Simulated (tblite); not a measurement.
# Dissociation calculation of C2H5Cl3OSi

System: C2H5Cl3OSi (Si(OEt)Cl3), SMILES CCO[Si](Cl)(Cl)Cl.
Method: GFN1-xTB, U-SCC, ddCPCM solvent (tblite 0.8.0).

The geometry comes from this level: GFN2-xTB.

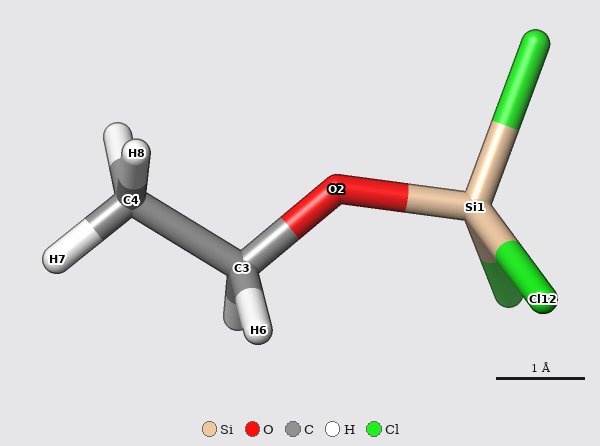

The structure as given in the input (stick view, seen on its broad side; atoms are numbered from 1 in the order of the input). Bond lengths as drawn: Cl–Si 1.99 to 2.02 Å, C–C 1.52 Å, C–H 1.09 Å, C–O 1.42 Å and O–Si 1.61 Å.

Input (script.py)
```python
import json
import numpy as np
from tblite.interface import Calculator
from rdkit import Chem

mol = Chem.MolFromMolFile("molecule.sdf", removeHs=False, sanitize=False)
symbols = [a.GetSymbol() for a in mol.GetAtoms()]
numbers = np.array([a.GetAtomicNum() for a in mol.GetAtoms()])
positions = mol.GetConformer().GetPositions() / 0.52917721

def run(atoms, charge, uhf):
    calculator = Calculator("GFN1-xTB", numbers[atoms], positions[atoms], charge=charge, uhf=uhf)
    calculator.set("verbosity", 0)
    calculator.add("spin-polarization", 1.0)
    calculator.add("ddX-solvation", 2.38, "cpcm")
    return calculator.singlepoint()

sp = run(list(range(len(numbers))), 0, 0)
a, b = [0, 1, 2, 3, 5, 6, 7, 8, 9, 10, 11], [4]  # atoms on either side of the bond
channels = [[0, 1, 0, 1], [1, 0, -1, 0]]  # charge and unpaired electrons of a, then of b
print(f"whole molecule: E = {sp.get('energy'):.8f} Eh")
print("fragment a:", " ".join(symbols[i] for i in a), "  fragment b:", " ".join(symbols[i] for i in b))
de = []
for qa, na, qb, nb in channels:
    ea, eb = run(a, qa, na).get("energy"), run(b, qb, nb).get("energy")
    de.append(float(ea + eb - sp.get("energy")))
    print(f"a({qa:+d}, {na}) + b({qb:+d}, {nb}): E(a) = {ea:.6f}, E(b) = {eb:.6f} Eh, snapping energy {de[-1] * 2625.4996:.3f} kJ/mol")
out = {k: np.asarray(sp.get(k)).tolist() for k in ("energy", "gradient", "charges", "dipole", "orbital-energies", "orbital-occupations")}
out.update(symbols=symbols, positions=(positions * 0.529177210903).tolist(), snap=de)
json.dump(out, open("results.json", "w"))
```

File molecule.sdf
```

     RDKit          3D

 12 11  0  0  0  0  0  0  0  0999 V2000
    0.7725   -0.0742   -1.8966 Si  0  0  0  0  0  4  0  0  0  0  0  0
    0.5220   -0.0218   -0.3101 O   0  0  0  0  0  0  0  0  0  0  0  0
   -0.6594    0.0602    0.4700 C   0  0  0  0  0  0  0  0  0  0  0  0
   -0.2789    0.0362    1.9389 C   0  0  0  0  0  0  0  0  0  0  0  0
   -1.1825    0.9884    0.2176 H   0  0  0  0  0  0  0  0  0  0  0  0
   -1.3083   -0.7859    0.2218 H   0  0  0  0  0  0  0  0  0  0  0  0
   -1.1719    0.1211    2.5510 H   0  0  0  0  0  0  0  0  0  0  0  0
    0.2304   -0.8936    2.1773 H   0  0  0  0  0  0  0  0  0  0  0  0
    0.3882    0.8641    2.1624 H   0  0  0  0  0  0  0  0  0  0  0  0
    2.7628   -0.1048   -2.0260 Cl  0  0  0  0  0  0  0  0  0  0  0  0
   -0.0236    1.5426   -2.8062 Cl  0  0  0  0  0  0  0  0  0  0  0  0
   -0.0512   -1.7323   -2.7001 Cl  0  0  0  0  0  0  0  0  0  0  0  0
  2  1  1  0
  3  2  1  0
  4  3  1  0
  5  3  1  0
  6  3  1  0
  7  4  1  0
  8  4  1  0
  9  4  1  0
 10  1  1  0
 11  1  1  0
 12  1  1  0
M  END
$$$$
```

Run on 1 thread of Intel Xeon @ 2.50GHz (Skylake/Cascade Lake), 189 GiB of memory available, shared host.

Command:
```bash
python script.py
```

Output
```
whole molecule: E = -26.51591435 Eh
fragment a: Si O C C H H H H Cl Cl Cl   fragment b: H
a(+0, 1) + b(+0, 1): E(a) = -25.898688, E(b) = -0.437242 Eh, snapping energy 472.549 kJ/mol
a(+1, 0) + b(-1, 0): E(a) = -25.456302, E(b) = -0.685822 Eh, snapping energy 981.384 kJ/mol
```

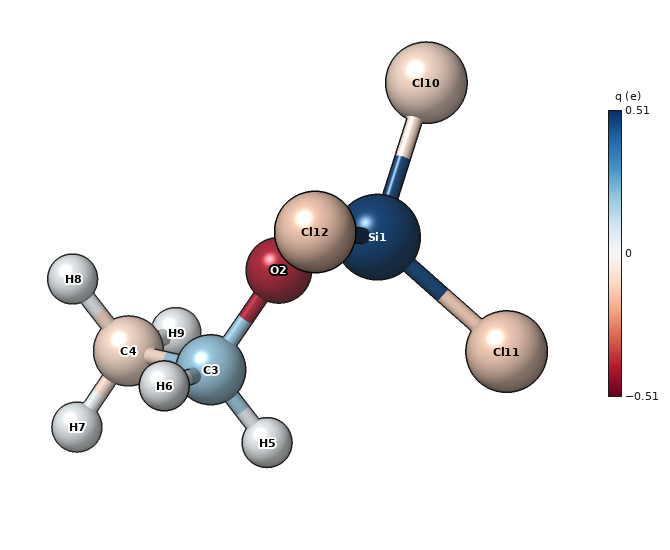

Mulliken charges, as the colour of each atom (ball-and-stick view, seen at a tilt; atoms are numbered from 1 in the order of the input). By element: Si +0.49, O −0.42, C −0.10 to +0.21, H +0.03 to +0.04 and Cl −0.12 to −0.09 e.

Key numbers

- outcome: converged
- total energy: −26.515914 hartree
- basis functions: 58
- largest force: 0.674 eV/Å
- HOMO: −12.42 eV
- LUMO: −3.97 eV
- dipole moment: 2.57 D
- wall time: 4 s
- peak memory: 0.07 GiB
